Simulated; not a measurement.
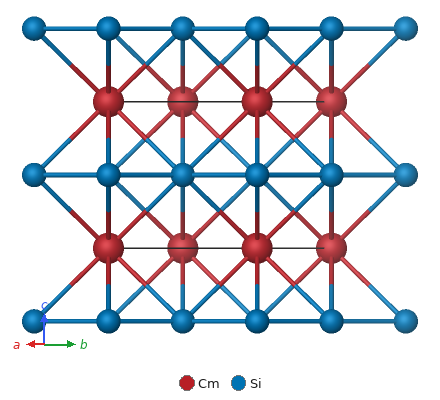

The structure, seen along [210]; the drawing may span several cells.

Structure (in its standard cell), the end point of a relaxation at fixed volume with DFT PBE+U, scalar-relativistic, plane waves, PAW; the starting structure was generated, so it need not be a known form of this composition:

```
Cm Si
1.0
     4.12188    0.00000    0.00000
    -2.06094    3.56965    0.00000
     0.00000    0.00000    4.05892
Cm Si
1 2
Cartesian
  0.0000 0.0000 0.0000
  0.0000 2.3798 2.0295
  2.0609 1.1899 2.0295
```

Predict the [210] zone-axis pattern (100 kV, kinematic, B = 0.5 Å²).

The spots form a rectangular net whose two shortest vectors correspond to d = 4.06 Å and 2.06 Å, 90.0° apart. They are 0 0 1 and 1 -2 0. The pattern has symmetry 2mm. No reflection of this zone is absent.

Strongest reflections with d > 0.80 Å, one of each family (|F|² from tabulated Gaussian fits of the electron scattering factors, times a small damping for the curvature of the Ewald sphere):

| hkl | d (Å) | I (strongest = 100) |
| --- | --- | --- |
| 1 -2 0 | 2.061 | 100 |
| 0 0 2 | 2.029 | 97 |
| 1 -2 2 | 1.446 | 44 |
| 2 -4 0 | 1.030 | 17 |
| 0 0 4 | 1.015 | 16 |
| 0 0 1 | 4.059 | 13 |

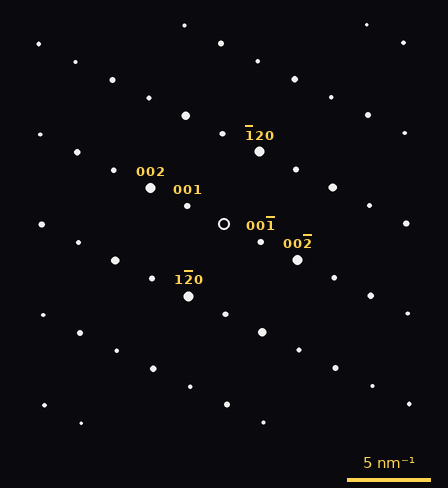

Calculated pattern, seen from the source side with [210] pointing towards the source.

Cost: the PBE+U fixed-volume relaxation behind this (3 atoms in its input) took 36 s on 4 threads (processor not recorded). The program was a development build.
